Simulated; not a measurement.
# MgO (slab): what the fields show

```xyz
2
Lattice="3.2140 0.0000 0.0000 -1.6070 2.7834 0.0000 0.0000 0.0000 28.0000" Properties=species:S:1:pos:R:3 pbc="T T T"
Mg    0.0000    1.8556   14.0714
O     1.6070    0.9278   13.9286
```

Not relaxed (largest force 0.6 eV/Å).

The calculation used DFT PBE+D3(BJ), scalar-relativistic, plane waves, PAW.

In a PAW calculation such maps are meaningful between the atoms, not at the nuclei.

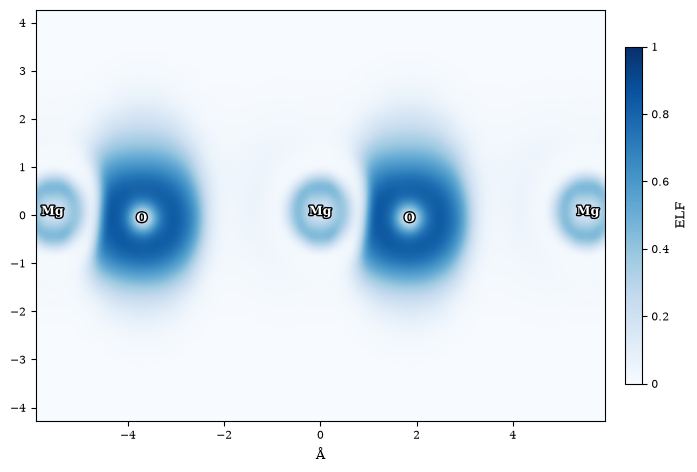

Figure 1. ELF on the (110) plane of the calculation cell, a cut from vacuum to vacuum.

Describe what can be read from this map.

- Atoms in the plane: Mg and O.
- Mg–O (1.86 Å): the ELF peaks at about 0.85 in the valence shell of O, 0.7 Å from its nucleus, and is about 0.35 at the midpoint; an ionic contact with no shared pair.

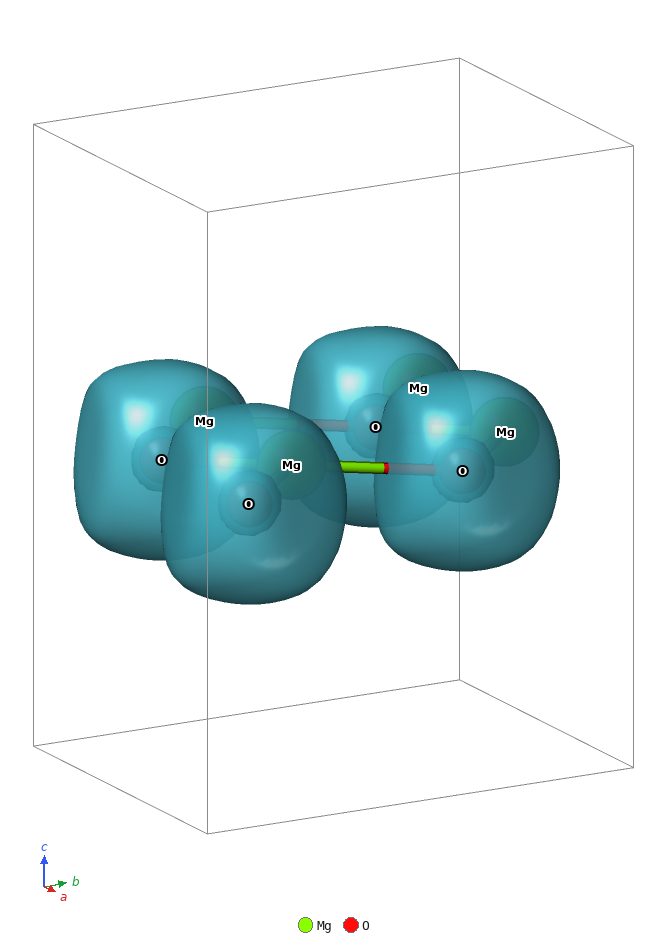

Figure 2. Isosurface of the ELF at 0.65 (cyan), seen slightly off an axis. Only the valence region is drawn (cores and ρ < 0.01 e/Å³ removed). Sticks mark near contacts.

Where are the electrons localised?

The surface consists of one region wrapped around O (its valence shell), counted in one cell of 2 atoms. Counts are for one cell; the picture repeats the cell along the surface.

Metal or insulator at this level of theory?

It is gapped, with a Kohn–Sham gap of 3.3 eV on the k-point mesh (the band edges may lie off the mesh, which would make the gap smaller).

A run of the PBE+D3(BJ) single point behind this (2 atoms in its input) took 8 s on one thread of Arm Neoverse N1. Launch command: `dft run input.yaml --threads 1 --pin off --max-ram 3072MiB --backend cpu --events-out ev --progress --plain --runs-dir out`. The host was shared with other jobs. The program was a development build.
